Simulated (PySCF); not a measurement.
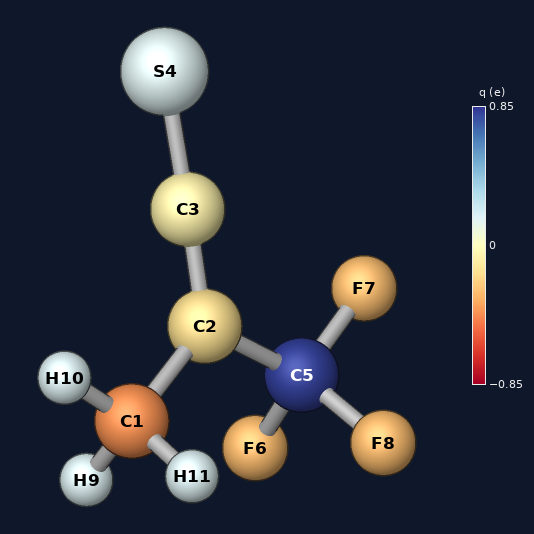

Atoms are coloured by their IAO charges. Computed geometry: GFN2-xTB optimisation. No frequency run is at hand to confirm it as a minimum. Level of theory: PBE0/pcSseg-1, gas phase (PySCF 2.14.0).

Which atom carries the highest charge (most positive or least negative)?

Answer. C5 (0.81 e).

And the lowest?

Answer. C1 (−0.41 e).

Give the IAO charges atom by atom.

```tsv
atom	value (e)
C1	−0.41
C2	−0.16
C3	−0.06
S4	0.16
C5	0.81
F6	−0.28
F7	−0.28
F8	−0.28
H9	0.17
H10	0.17
H11	0.17
```

The PBE0/pcSseg-1 NMR shielding run behind this (11 atoms in its input) took 23 s of wall time on one thread of Intel Xeon Platinum 8488C, with a peak memory of 0.72 GiB. The host was shared with other jobs, which can slow a run.
